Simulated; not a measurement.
# MnB2Mo2: a trial structure relaxed

The task: take a trial cell of MnB2Mo2 to zero force and stress.

Method: DFT PBE, scalar-relativistic, plane waves, PAW.

### 1 The system as given

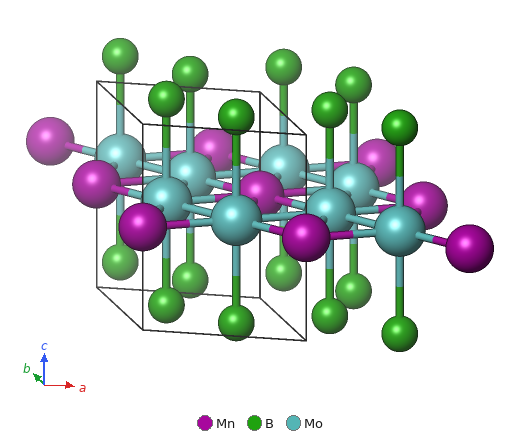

The starting structure, seen slightly off an axis (manganese purple, boron green, molybdenum teal). 2×2×1 cells are drawn. Atoms on the faces are drawn again on the opposite ones.

As a file:

```
Mn B Mo
1.0
     4.02192    0.00000    0.00000
    -2.01096    3.48309    0.00000
     0.00000    0.00000    5.09648
Mn B Mo
1 2 2
Direct
  0.00000 0.00000 0.50000
  0.33333 0.66667 0.00000
  0.66667 0.33333 0.00000
  0.33333 0.66667 0.50000
  0.66667 0.33333 0.50000
```

A structure generator made this guess: random cell by space group and Wyckoff sites (P6/mmm, No. 191). Its size is a rough estimate.

### 2 The guess as it stands, on a coarse mesh

input.yaml

```yaml
crystal:
  lattice:
    - [4.02192236, 0.0, 0.0]
    - [-2.01096118, 3.48308693, 0.0]
    - [0.0, 0.0, 5.09647652]
  atoms:
    - { symbol: Mn, position: [0.0, 0.0, 0.5], spin: 4.0 }
    - { symbol: B, position: [0.33333333, 0.66666667, 0.0] }
    - { symbol: B, position: [0.66666667, 0.33333333, 0.0] }
    - { symbol: Mo, position: [0.33333333, 0.66666667, 0.5] }
    - { symbol: Mo, position: [0.66666667, 0.33333333, 0.5] }
basis:
  ecutwfc: 420
kpoints:
  mp_grid: { grid: [6, 6, 4] }
hamiltonian:
  xc: pbe
scf:
  occupations: { method: gaussian, width: 0.1 }
  lower_state_search: "off"
output:
  forces: true
  stress: true
  eigenvalues: true
  populations: true
magnetization:
  spin_polarized: true
```

Started as:

```console
dft run input.yaml --threads 1 --pin off --max-ram 2560MiB --backend cpu --events-out ev --progress --plain --runs-dir out
```

Output (excerpt; [...] marks lines left out):

```text
[...]
SCF converged after 16 iterations
Magnetization: 1.6466 μB (25.3233 up, 23.6767 down)
Absolute magnetization: 2.0206 μB (∫|ρ↑−ρ↓|, with the PAW one-centre terms)
Spin contamination: 0.1924 ħ² per cell (⟨S²⟩ above its minimum at these occupations)
Per-site moments (μB) at R_I (Å): [(1.584413988347986, 0.9578489065486908), (-0.011006247918504228, 0.9578489065486908), (-0.01100624791850393, 0.9578489065486908), (-0.05632959984030155, 0.9578489065486908), (-0.05632959984030159, 0.9578489065486908)]
Free energy (F): -14111.988842 eV
[...]
E sigma→0 (E₀):  -14111.979005 eV
Entropy (-TS):   -0.019675 eV (-3.935 meV/atom)
Fermi energy:    13.355614 eV
[...]
--- Forces (eV/Å), atoms counted from 1 ---
  atom   1  Mn     0.00000000     0.00000000     0.00000000
  atom   2  B      0.00000000    -0.00000000     0.00000000
  atom   3  B      0.00000000     0.00000000     0.00000000
  atom   4  Mo     0.00000000     0.00000000     0.00000000
  atom   5  Mo    -0.00000000    -0.00000000     0.00000000
[...]
--- Stress (GPa, compression-positive) ---
       42.996348       0.000000       0.000000
        0.000000      42.996348       0.000000
        0.000000       0.000000     -26.169396
  P = ⅓ Tr σ = 19.9411 GPa (199.411 kbar)
--- Band table (eV; the first three rows and the last of 42) ---
[...]
--- Löwdin populations: 5 sites ---
  site symbol       q [e]    m [muB]
     0     Mn     14.4982     1.7990
     1      B      3.3285    -0.0267
     2      B      3.3285    -0.0267
     3     Mo     13.8452    -0.0530
     4     Mo     13.8452    -0.0530
  spilling = 0.003151 (of n_electrons = 49.000000)
```

It took 4 s on 1 thread of AMD EPYC 9R45 (Zen 5), shared host; peak memory 0.45 GiB.

Site by site:

| atom | moment in the atom's sphere (μB) | Löwdin electrons |
| --- | --- | --- |
| Mn1 | 1.58 | 14.50 |
| B2 | -0.01 | 3.33 |
| B3 | -0.01 | 3.33 |
| Mo4 | -0.06 | 13.85 |
| Mo5 | -0.06 | 13.85 |

The Löwdin counts miss 0.15 of the 49 electrons, which the atomic orbitals do not span, so they are no charges.

From the probe: pressure 19.9 GPa, largest force 0.00 eV/Å, gap on this mesh none (metal). A guess like this is first relaxed loosely on the coarse mesh.

### 3 Rough relaxation on the coarse mesh

input.yaml: that of step 2 with these lines changed.

```diff
@@ -27 +27,6 @@
   spin_polarized: true
+relax:
+  adjacent_minimum: "off"
+  f_tol: 0.04
+  max_steps: 70
+  cell: { stress_tol: 0.4 }
```

Started as:

```console
dft run input.yaml --threads 1 --pin off --max-ram 2560MiB --backend cpu --events-out ev --progress --plain --runs-dir out
```

Output:

```text
Warning: RAYON_NUM_THREADS=1 ignored (pool sized by the plan → 1); use --threads N
Engine: dft, x86_64-unknown-linux-gnu
Pseudopotentials: kind: paw
Pseudopotential: Mn, paw, valence charge 15, recommended cutoff 420 eV (normal), Mn.paw
Pseudopotential: B, paw, valence charge 3, recommended cutoff 420 eV (normal), B.paw
Pseudopotential: Mo, paw, valence charge 14, recommended cutoff 420 eV (normal), Mo.paw
Functional definition: PBE
  parameter kappa = 0.804
  parameter beta = 0.06672455060314922
  exchange = pbe_x(kappa = kappa, mu = beta*pi^2/3)
  correlation = pbe_c(beta = beta)
Crystal: 5 atoms, lattice volume = 71.395 Å³
Basis set: ecut = 420 eV, 1397 PW (Γ), exchange–correlation on 54×54×72 points (8 copies of the dense FFT grid, shifted against one another)
Bands: 32, of which v1, the nominal top of the filled ones, is band 25 counted from 1 (24 counted from 0)
Symmetry: 24 space group operations
Space group: P6/mmm (ITA 191), of the structure as read, at distance tolerance 4.1e-5 Å
Magnetic group: BNS 191.233 (UNI 1463), of the structure as read, at distance tolerance 4.1e-5 Å
k-points: 21 of 144
Non-local potential: Mn, projectors of the file, l = 0: 3, l = 1: 2, l = 2: 3, l = 3: 1
Non-local potential: B, projectors of the file, l = 0: 2, l = 1: 2, l = 2: 1
Non-local potential: Mo, projectors of the file, l = 0: 3, l = 1: 2, l = 2: 2, l = 3: 1
PAW form: soft (Blöchl's): semilocal exchange-correlation on the pseudo side does not see the compensation charge
PAW one-centre angular grid: Mn, 590 points (default); XC on 64 Gauss nodes
PAW one-centre angular grid: B, 110 points (default); XC on 64 Gauss nodes
PAW one-centre angular grid: Mo, 590 points (default); XC on 64 Gauss nodes
Initial density: superposition of atomic densities (chi_scale 0.1, normalization cell, long waves kept (reshape's long-wave potential 0.00 eV rms))
Starting moments: Σ|m| = 4 μB on 1 of 5 sites
Initial wavefunctions: pseudopotential atomic-orbital guess
Functional: x = pbe(κ = 0.804, μ = 0.2195149727645171), c = pbe(β = 0.06672455060314922)
SCF iter   1: F=—  HF=-14119.063561 eV  |F-HF|=—  |Δ(HF+E_count)|=         —  Δρ=2.65e-1 (↑6.13e-2 ↓2.65e-1)  dr2=9.35e1  dr2_m=8.63e0  M=1.005 μB ∫|m|=1.241 μB  β_m=0.30  ethr=3.10e-3  ⟨swp⟩=5.3  Hψ=5051  notcnv=0
preconditioner: auto → Kerker (q_TF=auto, 2.562 Å⁻¹)  [metal: Δε(μ)=0.021 eV  Ē_g=5.890 eV  σ=0.100 eV  W_gap=0.12  n_scr=22 (ndim 8)  ℏωp=22.0 eV  f_vac=0.000  D(μ)=4.21/eV (n_scr^D=40)]
spin=Collinear: Kerker preconditioning applied to the charge; magnetization (m = ρ↑ − ρ↓) channel mixes plain (no charge-response kernel on spin).
SCF iter   2: F=—  HF=-14115.284499 eV  |F-HF|=—  |Δ(HF+E_count)|=    3.78e0  Δρ=2.08e-1 (↑2.08e-1 ↓4.79e-2)  dr2=3.85e1  dr2_m=5.03e0  M=1.571 μB ∫|m|=2.494 μB  β_m=0.30  ethr=3.10e-3  ⟨swp⟩=4.0  Hψ=3556  notcnv=0  defer=70
SCF iter   3: F=—  HF=-14112.086486 eV  |F-HF|=—  |Δ(HF+E_count)|=    3.20e0  Δρ=5.43e-2 (↑5.26e-2 ↓5.43e-2)  dr2=2.35e0  dr2_m=1.50e0  M=2.655 μB ∫|m|=2.991 μB  β_m=0.30  ethr=3.10e-3  ⟨swp⟩=3.5  Hψ=3218  notcnv=0  defer=55
SCF iter   4: F=—  HF=-14111.951890 eV  |F-HF|=—  |Δ(HF+E_count)|=   1.35e-1  Δρ=3.83e-2 (↑2.78e-2 ↓3.83e-2)  dr2=7.47e-1  dr2_m=4.92e-1  M=2.873 μB ∫|m|=3.335 μB  β_m=0.30  ethr=3.10e-3  ⟨swp⟩=3.2  Hψ=2903  notcnv=0  defer=63
SCF iter   5: F=—  HF=-14111.689627 eV  |F-HF|=—  |Δ(HF+E_count)|=   2.62e-1  Δρ=4.03e-2 (↑4.03e-2 ↓2.44e-2)  dr2=2.45e-1  dr2_m=6.54e-1  M=2.649 μB ∫|m|=3.137 μB  β_m=0.30  ethr=1.52e-3  ⟨swp⟩=2.7  Hψ=2912  notcnv=0  defer=70
Mixer restart at iter 5: flushing history
spin-set hold released at iteration 5 (the charge has settled, or the pull on large starting moments outlasts its swing): the magnetisation degrees of freedom join the quasi-Newton model from the next iteration; the mixer history was flushed
SCF iter   6: F=—  HF=-14111.763406 eV  |F-HF|=—  |Δ(HF+E_count)|=   7.38e-2  Δρ=3.48e-2 (↑2.32e-2 ↓3.48e-2)  dr2=3.36e-1  dr2_m=5.31e-1  M=2.489 μB ∫|m|=2.953 μB  β_m=0.65  ethr=5.00e-4  ⟨swp⟩=2.2  Hψ=1865  notcnv=0  defer=71
SCF iter   7: F=—  HF=-14111.976685 eV  |F-HF|=—  |Δ(HF+E_count)|=   2.13e-1  Δρ=4.59e-2 (↑4.59e-2 ↓7.99e-3)  dr2=1.77e0  dr2_m=3.10e-1  M=2.148 μB ∫|m|=2.802 μB  β_m=0.41  ethr=5.00e-4  ⟨swp⟩=2.7  Hψ=2302  notcnv=0  defer=71
SCF iter   8: F=—  HF=-14111.964154 eV  |F-HF|=—  |Δ(HF+E_count)|=   1.25e-2  Δρ=1.05e-2 (↑1.05e-2 ↓9.30e-3)  dr2=1.83e-2  dr2_m=6.18e-2  M=1.772 μB ∫|m|=2.373 μB  β_m=0.66  ethr=5.00e-4  ⟨swp⟩=2.4  Hψ=2523  notcnv=0  defer=75
SCF iter   9: F=—  HF=-14111.987261 eV  |F-HF|=—  |Δ(HF+E_count)|=   2.31e-2  Δρ=4.86e-3 (↑2.48e-3 ↓4.86e-3)  dr2=2.76e-2  dr2_m=5.64e-3  M=1.565 μB ∫|m|=2.073 μB  β_m=0.83  ethr=3.73e-5  ⟨swp⟩=2.3  Hψ=2535  notcnv=0  defer=75
SCF iter  10: F=—  HF=-14111.987842 eV  |F-HF|=—  |Δ(HF+E_count)|=   5.80e-4  Δρ=2.53e-3 (↑2.53e-3 ↓1.40e-3)  dr2=1.30e-3  dr2_m=2.03e-3  M=1.676 μB ∫|m|=2.092 μB  β_m=0.81  ethr=3.73e-5  ⟨swp⟩=2.0  Hψ=2344  notcnv=0  defer=75
SCF iter  11: F=—  HF=-14111.988735 eV  |F-HF|=—  |Δ(HF+E_count)|=   8.93e-4  Δρ=1.31e-3 (↑4.96e-4 ↓1.31e-3)  dr2=1.83e-3  dr2_m=3.81e-4  M=1.666 μB ∫|m|=2.048 μB  β_m=0.89  ethr=2.65e-6  ⟨swp⟩=2.0  Hψ=2423  notcnv=0  defer=74
SCF iter  12: F=—  HF=-14111.988862 eV  |F-HF|=—  |Δ(HF+E_count)|=   1.27e-4  Δρ=1.21e-4 (↑1.12e-4 ↓1.21e-4)  dr2=1.76e-5  dr2_m=4.47e-6  M=1.646 μB ∫|m|=2.025 μB  β_m=0.89  ethr=2.65e-6  ⟨swp⟩=2.0  Hψ=1596  notcnv=0  defer=74
SCF iter  13: F=—  HF=-14111.988840 eV  |F-HF|=—  |Δ(HF+E_count)|=   2.14e-5  Δρ=8.60e-5 (↑7.64e-5 ↓8.60e-5)  dr2=1.93e-5  dr2_m=6.72e-7  M=1.645 μB ∫|m|=2.021 μB  β_m=0.95  ethr=3.59e-8  ⟨swp⟩=2.0  Hψ=1998  notcnv=0  defer=74
SCF iter  14: F=—  HF=-14111.988841 eV  |F-HF|=—  |Δ(HF+E_count)|=   8.43e-7  Δρ=2.98e-5 (↑2.69e-5 ↓2.98e-5)  dr2=5.33e-7  dr2_m=3.66e-7  M=1.646 μB ∫|m|=2.020 μB  β_m=0.97  ethr=3.59e-8  ⟨swp⟩=1.9  Hψ=1352  notcnv=0  defer=74
iter 15 did not close the SCF: its close was put off for a magnetic moment that had not settled (scf_convergence_deferred on its scf_iter line)
SCF iter  15: F=-14111.988842 eV  HF=-14111.988842 eV  |F-HF|=8.98e-8  |Δ(HF+E_count)|=   5.71e-7  Δρ=1.28e-5 (↑1.28e-5 ↓1.19e-5)  dr2=8.84e-8  dr2_m=7.01e-8  M=1.646 μB ∫|m|=2.020 μB  β_m=0.99  ethr=2.04e-10  ⟨swp⟩=8.8  Hψ=6153  notcnv=0
SCF iter  16: F=-14111.988842 eV  HF=-14111.988842 eV  |F-HF|=1.32e-8  |Δ(HF+E_count)|=   1.40e-7  Δρ=4.24e-6 (↑2.71e-6 ↓4.24e-6)  dr2=2.85e-8  dr2_m=2.92e-9  M=1.647 μB ∫|m|=2.020 μB  ethr=1.80e-10  ⟨swp⟩=2.5  Hψ=4783  notcnv=0
SCF 1 converged in 16 iterations: F = -14111.988842 eV  dr2 = 2.85e-8
relax step   1: F+E_penalty+E_count = -14111.98884199 eV  Δ(F+E_penalty+E_count) = +0.000e0 eV  max|allowed force component| = 3.997e-16 eV/Å  Δτ_max = 0.0000 Å  P = +19.941 GPa  Ω = 71.395 Å³  (16 SCF iters, dr2 threshold 1.00e-7 eV, accepted)
[... from here on, the SCF cycles and remarks between the steps are left out ...]
relax step   2: F+E_penalty+E_count = -14113.75761534 eV  Δ(F+E_penalty+E_count) = -1.769e0 eV  max|allowed force component| = 4.737e-16 eV/Å  Δτ_max = 0.0000 Å  P = +9.600 GPa  Ω = 73.122 Å³  energy of the carried Pulay correction = -9.406e-4 eV  (13 SCF iters, dr2 threshold 5.00e-7 eV, accepted)
relax step   3: F+E_penalty+E_count = -14114.80717986 eV  Δ(F+E_penalty+E_count) = -1.050e0 eV  max|allowed force component| = 2.591e-16 eV/Å  Δτ_max = 0.0000 Å  P = +7.533 GPa  Ω = 73.019 Å³  energy of the carried Pulay correction = -9.362e-4 eV  (14 SCF iters, dr2 threshold 5.00e-7 eV, accepted)
relax step   4: F+E_penalty+E_count = -14115.33714991 eV  Δ(F+E_penalty+E_count) = -5.300e-1 eV  max|allowed force component| = 5.921e-17 eV/Å  Δτ_max = 0.0000 Å  P = +5.908 GPa  Ω = 74.118 Å³  energy of the carried Pulay correction = -1.544e-3 eV  (12 SCF iters, dr2 threshold 5.00e-7 eV, accepted)
relax step   5: F+E_penalty+E_count = -14115.39354502 eV  Δ(F+E_penalty+E_count) = -5.640e-2 eV  max|allowed force component| = 1.258e-16 eV/Å  Δτ_max = 0.0000 Å  P = +0.668 GPa  Ω = 77.011 Å³  energy of the carried Pulay correction = -2.968e-3 eV  (9 SCF iters, dr2 threshold 5.00e-7 eV, accepted)
relax step   6: F+E_penalty+E_count = -14115.39427193 eV  Δ(F+E_penalty+E_count) = -7.269e-4 eV  max|allowed force component| = 1.887e-16 eV/Å  Δτ_max = 0.0000 Å  P = -0.033 GPa  Ω = 77.400 Å³  energy of the carried Pulay correction = -3.154e-3 eV  (6 SCF iters, dr2 threshold 5.00e-7 eV, accepted)
relax step   7: F+E_penalty+E_count = -14115.41265776 eV  Δ(F+E_penalty+E_count) = -1.839e-2 eV  max|allowed force component| = 1.850e-16 eV/Å  Δτ_max = 0.0000 Å  P = +0.325 GPa  Ω = 77.400 Å³  stress off target by 5.20e-1 GPa  SCF on the basis re-selected at this cell (its energy is not comparable with the rows above)  (9 SCF iters)
relax step   8: F+E_penalty+E_count = -14115.41297616 eV  Δ(F+E_penalty+E_count) = -3.184e-4 eV  max|allowed force component| = 8.882e-17 eV/Å  Δτ_max = 0.0000 Å  P = -0.006 GPa  Ω = 77.641 Å³  energy of the carried Pulay correction = -1.033e-4 eV  (6 SCF iters, dr2 threshold 5.00e-7 eV, accepted)
relax step   9: F+E_penalty+E_count = -14115.41307636 eV  Δ(F+E_penalty+E_count) = -1.002e-4 eV  max|allowed force component| = 7.401e-17 eV/Å  Δτ_max = 0.0000 Å  P = -0.007 GPa  Ω = 77.641 Å³  stress off target by 2.15e-2 GPa  SCF on the basis re-selected at this cell (its energy is not comparable with the rows above)  (5 SCF iters)
basis re-selected at this cell: Δ(F+E_penalty+E_count) = -1.002e-4 eV, ΔP = -0.001 GPa vs the last step (what re-selecting the basis moved, of the pressure what is left beyond the Pulay correction that the steps carried, after the strain that the cell walked since its last selection, with what the two solves' SCF thresholds leave and, on support functions, any second-order correction that the steps lacked; it is no measure of the basis error at this ecutwfc). This SCF's stress stands 2.15e-2 GPa from its target on what of the cell is left free (relax.cell.stress_tol is 4.00e-1 GPa) and its largest allowed force component is 7.40e-17 eV/Å (relax.f_tol is 4.00e-2 eV/Å): within both
SCF converged after 5 iterations
Magnetization: 2.8993 μB (25.9497 up, 23.0503 down)
Absolute magnetization: 3.8660 μB (∫|ρ↑−ρ↓|, with the PAW one-centre terms)
Spin contamination: 0.5269 ħ² per cell (⟨S²⟩ above its minimum at these occupations)
Per-site moments (μB) at R_I (Å): [(3.1386021441700285, 1.0755840723969576), (-0.007282487647555002, 0.9065543622765756), (-0.007282487647554967, 0.9065543622765756), (-0.14056559615615927, 0.9065543622765756), (-0.14056559615615927, 0.9065543622765756)]
Free energy (F): -14115.413076 eV
Harris-Foulkes:  -14115.413076 eV  (|F-HF|=2.41e-8)
Internal energy: -14115.390440 eV  (E = F + TS)
E sigma→0 (E₀):  -14115.401758 eV
Entropy (-TS):   -0.022636 eV (-4.527 meV/atom)
Fermi energy:    12.063091 eV
--- Per-component energies (eV) ---
  E_band       = -586.942721
  E_kinetic    = 1263.773929
  E_local      = -5383.328531  (includes V_loc(G=0)·N_el)
  E_nonlocal   = 562.301311
  E_hartree    = 2117.918596
  E_xc         = -536.917906
  E_vxc        = -669.213731  (∫ρ·V_xc dr)
  E_paw        = -7862.553670  (= ΣΔE_a)
  E_vpaw       = -596.314286  (= ΣTr[D̂ρ^β])
  E_aug_tail   = 0.000061  (compensation charges beyond the density's cutoff)
  E_ewald      = -4276.584230
  E_smearing   = -0.022636  (= −TS)
  E_closure    = -0.000000  (closes the sum)
  Σ components = -14115.413076   (vs F -14115.413076, Δ=0.00e0)
--- Forces (eV/Å), atoms counted from 1 ---
  atom   1  Mn    -0.00000000    -0.00000000     0.00000000
  atom   2  B      0.00000000     0.00000000     0.00000000
  atom   3  B      0.00000000    -0.00000000     0.00000000
  atom   4  Mo     0.00000000     0.00000000     0.00000000
  atom   5  Mo     0.00000000    -0.00000000     0.00000000
  max |Σ_I F_I| component: 1.85e-17 eV/Å
--- Stress (GPa, compression-positive) ---
       -0.021514      -0.000000       0.000000
       -0.000000      -0.021514       0.000000
        0.000000       0.000000       0.021009
  P = ⅓ Tr σ = -0.0073 GPa (-0.073 kbar)
--- Band table (eV; the first three rows and the last of 42) ---
  k-point 0 ↑: bands = ["-68.6891", "-48.5631", "-48.2833", "-37.6947", "-37.3179", "-37.3179", "-23.0057", "-23.0057", "-22.7727", "-22.5223", "-22.0819", "-22.0819", "3.0813", "7.1936", "7.8498", "9.6615", "9.6615", "9.7321", "9.7321", "10.3153", "10.3696", "10.3696", "10.6796", "10.6796", "10.9131", "10.9850", "10.9850", "12.6955", "12.6955", "13.8727", "13.8727", "14.7887"]
[... 3 lines left out ...]
--- Relaxed structure (7 steps of the walk, 7 accepted, 2 SCFs on fresh bases) ---
  F+E_penalty+E_count = -14115.41307636 eV   max|allowed force component| = 7.401e-17 eV/Å   (the final SCF, on the basis selected at the relaxed cell)
  cell:  # Å, volume = 77.6413 Å³
    - [4.51628184534151, 0.0, 0.0]
    - [-2.258140922670755, 3.9112148087162097, 0.0]
    - [0.0, 0.0, 4.395415089825822]
  atoms:
    - { symbol: Mn, position: [-1.2273088620681912e-34, -1.879988049984298e-34, 0.49999999999999994] }
    - { symbol: B, position: [0.3333333333333333, 0.6666666666666666, 0.0] }
    - { symbol: B, position: [0.6666666666666665, 0.3333333333333333, 0.0] }
    - { symbol: Mo, position: [0.3333333333333333, 0.6666666666666666, 0.49999999999999994] }
    - { symbol: Mo, position: [0.6666666666666665, 0.3333333333333333, 0.49999999999999994] }
--- Löwdin populations: 5 sites ---
  site symbol       q [e]    m [muB]
     0     Mn     14.2749     3.3840
     1      B      3.3440    -0.0145
     2      B      3.3440    -0.0145
     3     Mo     13.9252    -0.2317
     4     Mo     13.9252    -0.2317
  spilling = 0.003808 (of n_electrons = 49.000000)
```

Run time: 25 s. Hardware: 1 thread of AMD EPYC 9R45 (Zen 5), shared host; peak memory 0.48 GiB.

Step by step:

| step | E - E(step 1) (eV/cell) | largest force component (eV/Å) | pressure (GPa) | volume (Å³) |
| --- | --- | --- | --- | --- |
| 1 | 0.0000 | 0.0000 | 19.94 | 71.40 |
| 2 | -1.7688 | 0.0000 | 9.60 | 73.12 |
| 3 | -2.8183 | 0.0000 | 7.53 | 73.02 |
| 4 | -3.3483 | 0.0000 | 5.91 | 74.12 |
| 5 | -3.4047 | 0.0000 | 0.67 | 77.01 |
| 6 | -3.4054 | 0.0000 | -0.03 | 77.40 |
| 7 | -3.4238 | 0.0000 | 0.33 | 77.40 |
| 8 | -3.4241 | 0.0000 | -0.01 | 77.64 |
| 9 | -3.4242 | 0.0000 | -0.01 | 77.64 |

Step 1 is the start. Steps 7, 9 each repeat the geometry before them on a plane-wave basis chosen anew, so the energy can jump there without any move.

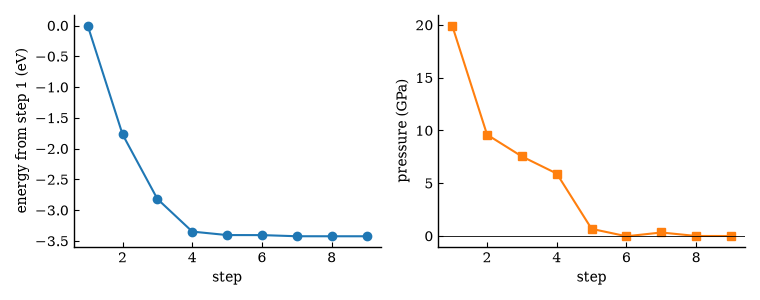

Energy and pressure along the relaxation.

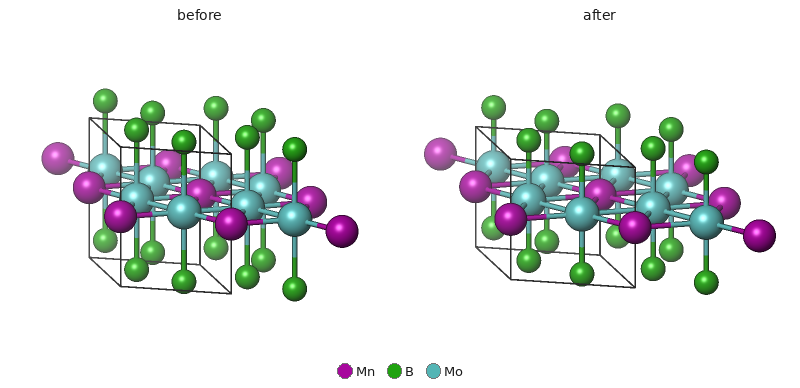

The structure before (left) and after (right) the relaxation, drawn at the same scale.

|  | before | after | change |
| --- | --- | --- | --- |
| a (Å) | 4.022 | 4.516 | +12.3 % |
| b (Å) | 4.022 | 4.516 | +12.3 % |
| c (Å) | 5.096 | 4.395 | -13.8 % |
| volume (Å³/atom) | 14.28 | 15.53 | +8.7 % |
| shortest distance (Å) | 2.322 | 2.198 | -5.4 % |
| space group (0.01 Å) | P6/mmm | P6/mmm | same |

Forces and stress were held to the start's 24 operations: a distortion of lower symmetry was not tested.

Per atom:

| atom | moment in the atom's sphere (μB) | Löwdin electrons |
| --- | --- | --- |
| Mn1 | 3.14 | 14.27 |
| B2 | -0.01 | 3.34 |
| B3 | -0.01 | 3.34 |
| Mo4 | -0.14 | 13.93 |
| Mo5 | -0.14 | 13.93 |

The Löwdin counts miss 0.19 of the 49 electrons, which the atomic orbitals do not span, so they are no charges.

(Part 1 of 2 ends here.)
